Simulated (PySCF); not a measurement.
# NH₃: geometry relaxation

System: NH₃.
Method: wB97X/def2-TZVP, RKS (PySCF 2.14.0).

The geometry comes from this level: GFN2-xTB symmetrised.

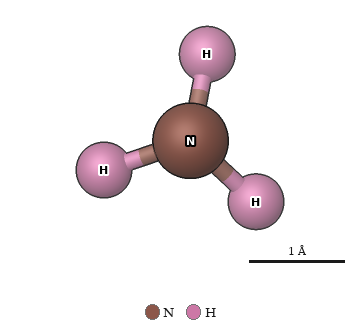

The starting structure (ball-and-stick view, seen on its broad side). Bond lengths as drawn: H–N 1.01 Å.

Results in brief

| quantity | value |
| --- | --- |
| outcome | converged |
| total energy | −56.564400 hartree |
| basis functions | 49 |
| HOMO | −10.13 eV |
| LUMO | 3.19 eV |
| zero-point energy | 0.034648 hartree |
| dipole moment | 1.70 D |
| wavenumbers, lowest and highest | 1014 and 3659 cm⁻¹ |
| hardware | 1 thread of Arm Neoverse V1, 24 GiB of memory available, shared host |
| wall time | 33 s |
| peak memory | 0.72 GiB |

The input (job.py)
```python
# N
import numpy
from pyscf import gto, dft, symm
from pyscf.hessian import thermo
from pyscf.geomopt.geometric_solver import kernel as optimise

mol = gto.M(
    atom='''
N     -0.030425     0.108672     0.048301
H      1.027406    -0.918277     1.268101
H     -1.587455    -0.918242    -0.379068
H      0.982847     0.326361    -1.560249
''',
    unit='bohr',
    verbose=3,
    max_memory=1860,
    spin=0,
    basis='def2-tzvp',
)

mf = dft.RKS(mol, xc='wb97x')
mf.conv_tol = 1e-10
mf.grids.level = 4
converged, mol_eq = optimise(mf, maxsteps=80)
print('converged:', converged)
print(mol_eq.tostring())

mf.reset(mol_eq)
mol = mol_eq
mf.kernel()
etot = mf.e_tot
print('E = %.10f Eh' % etot)
hess = mf.Hessian().kernel()
modes = thermo.harmonic_analysis(mol, hess)
print('frequencies (1/cm)', numpy.round(modes['freq_wavenumber'], 1))
symm.geom.TOLERANCE = 1e-3  # for the symmetry number
th = thermo.thermo(mf, modes['freq_au'], 298.15, 101325)
thermo.dump_thermo(mol, th)
```

Launch command:
```bash
OMP_NUM_THREADS=1 python job.py
```

Output
```
#|     Arguments passed to driver run_optimizer():      |#
customengine              <pyscf.geomopt.geometric_solver.PySCFEngine object>
maxiter                   80
----------------------------------------------------------
Custom engine selected.
Bonds will be generated from interatomic distances less than 1.20 times sum of covalent radii
12 internal coordinates being used (instead of 12 Cartesians)
Internal coordinate system (atoms numbered from 1):
Distance 1-2
Distance 1-3
Distance 1-4
Angle 2-1-3
Angle 2-1-4
Angle 3-1-4
Translation-X 1-4
Translation-Y 1-4
Translation-Z 1-4
Rotation-A 1-4
Rotation-B 1-4
Rotation-C 1-4
<class 'geometric.internal.Distance'> : 3
<class 'geometric.internal.Angle'> : 3
<class 'geometric.internal.TranslationX'> : 1
<class 'geometric.internal.TranslationY'> : 1
<class 'geometric.internal.TranslationZ'> : 1
<class 'geometric.internal.RotationA'> : 1
<class 'geometric.internal.RotationB'> : 1
<class 'geometric.internal.RotationC'> : 1
> ===== Optimization Info: ====
> Job type: Energy minimization
> Maximum number of optimization cycles: 80
> Initial / maximum trust radius (Angstrom): 0.100 / 0.300
> Convergence Criteria:
> Will converge when all 5 criteria are reached:
>  |Delta-E| < 1.00e-06
>  RMS-Grad  < 3.00e-04
>  Max-Grad  < 4.50e-04
>  RMS-Disp  < 1.20e-03
>  Max-Disp  < 1.80e-03
> === End Optimization Info ===

Geometry optimization cycle 1
Cartesian coordinates (Angstrom)
 Atom        New coordinates             dX        dY        dZ
   N  -0.016100   0.057507   0.025560    0.000000  0.000000 -0.000000
   H   0.543680  -0.485931   0.671050    0.000000  0.000000  0.000000
   H  -0.840045  -0.485913  -0.200594    0.000000  0.000000  0.000000
   H   0.520100   0.172703  -0.825648    0.000000  0.000000  0.000000
converged SCF energy = -56.5643923922863
--------------- RKS_Scanner gradients ---------------
         x                y                z
0 N    -0.0002902579     0.0010445299     0.0004640238
1 H     0.0008502505    -0.0006988262     0.0011117072
2 H    -0.0013667847    -0.0006982819    -0.0002872825
3 H     0.0008193811     0.0003625986    -0.0012858535
----------------------------------------------
cycle 1: E = -56.5643923923  dE = -56.5644  norm(grad) = 0.00295505
Step    0 : Gradient = 1.478e-03/1.567e-03 (rms/max) Energy = -56.5643923923
Hessian Eigenvalues: 5.00000e-02 5.00000e-02 5.00000e-02 ... 4.55418e-01 4.55418e-01 4.55419e-01

Geometry optimization cycle 2
Cartesian coordinates (Angstrom)
 Atom        New coordinates             dX        dY        dZ
   N  -0.016435   0.058178   0.025866   -0.000335  0.000671  0.000306
   H   0.542522  -0.485678   0.668885   -0.001157  0.000254 -0.002165
   H  -0.837803  -0.485729  -0.200409    0.002242  0.000183  0.000186
   H   0.518818   0.171171  -0.824085   -0.001282 -0.001532  0.001563
converged SCF energy = -56.564400288494
--------------- RKS_Scanner gradients ---------------
         x                y                z
0 N    -0.0000017698     0.0000165301     0.0000067395
1 H    -0.0000759082     0.0000324606    -0.0001318963
2 H     0.0001580299     0.0000343956     0.0000083571
3 H    -0.0000678376    -0.0000733844     0.0001193684
----------------------------------------------
cycle 2: E = -56.5644002885  dE = -7.89621e-06  norm(grad) = 0.000273855
Step    1 : Displace = 2.128e-03/2.409e-03 (rms/max) Trust = 1.000e-01 (=) Grad = 1.369e-04/1.619e-04 (rms/max) E (change) = -56.5644002885 (-7.896e-06) Quality = 0.881
Hessian Eigenvalues: 4.99556e-02 5.00000e-02 5.00000e-02 ... 4.55418e-01 4.55418e-01 4.84584e-01

Geometry optimization cycle 3
Cartesian coordinates (Angstrom)
 Atom        New coordinates             dX        dY        dZ
   N  -0.016453   0.057764   0.025689   -0.000018 -0.000414 -0.000177
   H   0.542635  -0.485689   0.669155    0.000113 -0.000012  0.000270
   H  -0.838295  -0.485813  -0.200289   -0.000492 -0.000084  0.000120
   H   0.518739   0.171300  -0.824396   -0.000079  0.000129 -0.000311
converged SCF energy = -56.5644004621356
--------------- RKS_Scanner gradients ---------------
         x                y                z
0 N    -0.0000114622     0.0000525428     0.0000233591
1 H     0.0000101205    -0.0000180818     0.0000016500
2 H    -0.0000005229    -0.0000166689    -0.0000113153
3 H     0.0000143582    -0.0000076500    -0.0000111580
----------------------------------------------
cycle 3: E = -56.5644004621  dE = -1.73642e-07  norm(grad) = 6.83024e-05
```

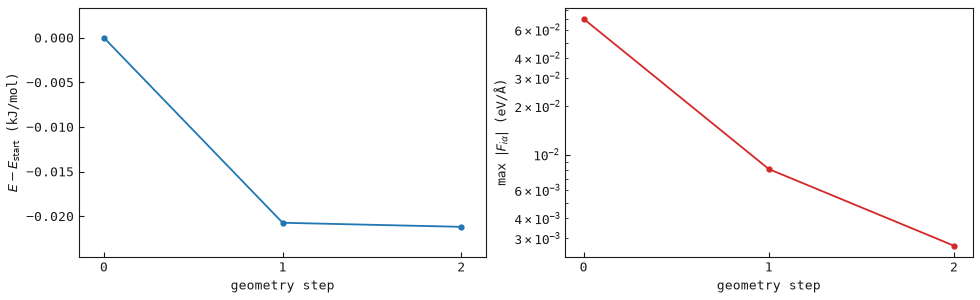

Progress of the relaxation, step by step (steps are counted from 0). The energy falls by 0.02 kJ/mol in 2 geometry steps. The largest force component goes from 0.07 to 0.0027 eV/Å. No atom moves by more than 0.005 Å after the best rigid fit.

```
Step    2 : Displace = 3.643e-04/3.675e-04 (rms/max) Trust = 1.414e-01 (+) Grad = 3.415e-05/5.863e-05 (rms/max) E (change) = -56.5644004621 (-1.736e-07) Quality = 1.060
Hessian Eigenvalues: 4.99556e-02 5.00000e-02 5.00000e-02 ... 4.55418e-01 4.55418e-01 4.84584e-01
Converged! =D

converged: True
N          -0.01645266        0.05776371        0.02568919
H           0.54263516       -0.48568941        0.66915544
H          -0.83829474       -0.48581290       -0.20028870
H           0.51873850        0.17129980       -0.82439584
converged SCF energy = -56.5644004621355
E = -56.5644004621 Eh
frequencies (1/cm) [1014.5 1673.  1673.9 3529.9 3658.5 3658.7]
temperature 298.1500 [K]
pressure 101325.00 [Pa]
Rotational constants [GHz] 301.50567 301.49903 188.28020
Symmetry number 3
Zero-point energy (ZPE) 0.03465 [Eh]   90967.565 [J/mol]
                           tot       elec      trans        rot        vib
Entropy [J/mol/K]       192.307      0.000    144.104     47.787      0.416
Cv [J/mol/K]             26.794      0.000     12.472     12.472      1.851
Cp [J/mol/K]             35.108      0.000     20.786     12.472      1.851
Internal energy [J/mol]                      3718.434   3718.434  91071.476
Internal energy [Eh]   -56.52688  -56.56440
Enthalpy [J/mol]                             6197.391   3718.434  91071.476
Enthalpy [Eh]          -56.52594
Gibbs free energy [J/mol]                  -36767.068 -10529.296  90947.412
Gibbs free energy [Eh] -56.54777
```

Trajectory as extended XYZ (Å, eV, eV/Å), 3 frames, from step=0 to step=2
```
4
Properties=species:S:1:pos:R:3:forces:R:3 step=0 energy=-1539.19553
N    -0.0161    0.0575    0.0256    0.0149  -0.0537  -0.0239
H     0.5437   -0.4859    0.6711   -0.0437   0.0359  -0.0572
H    -0.8400   -0.4859   -0.2006    0.0703   0.0359   0.0148
H     0.5201    0.1727   -0.8256   -0.0421  -0.0186   0.0661
4
Properties=species:S:1:pos:R:3:forces:R:3 step=1 energy=-1539.19574
N    -0.0164    0.0582    0.0259    0.0001  -0.0008  -0.0003
H     0.5425   -0.4857    0.6689    0.0039  -0.0017   0.0068
H    -0.8378   -0.4857   -0.2004   -0.0081  -0.0018  -0.0004
H     0.5188    0.1712   -0.8241    0.0035   0.0038  -0.0061
4
Properties=species:S:1:pos:R:3:forces:R:3 step=2 energy=-1539.19575
N    -0.0165    0.0578    0.0257    0.0006  -0.0027  -0.0012
H     0.5426   -0.4857    0.6692   -0.0005   0.0009  -0.0001
H    -0.8383   -0.4858   -0.2003    0.0000   0.0009   0.0006
H     0.5187    0.1713   -0.8244   -0.0007   0.0004   0.0006
```

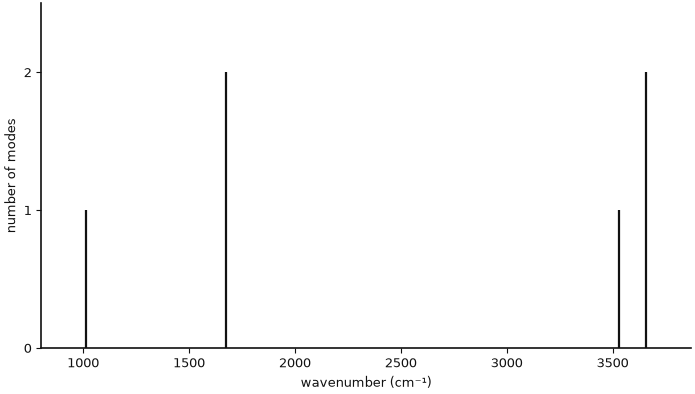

Harmonic vibrational wavenumbers from the force constants; neighbouring modes closer than 12 cm⁻¹ are counted in one stick. 6 modes from 1014 to 3659 cm⁻¹, none imaginary.

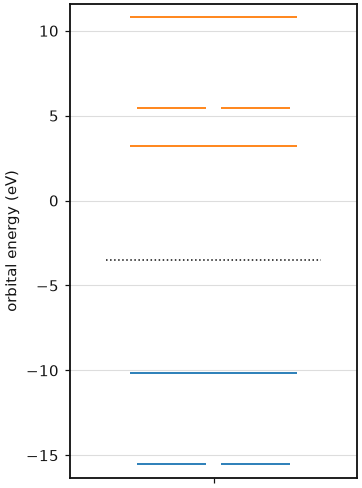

Orbital energies near the frontier; the dotted line parts filled from empty levels, and levels within 0.02 eV of each other stand side by side. Highest filled −10.13 eV, lowest empty 3.19 eV, 13.32 eV apart.
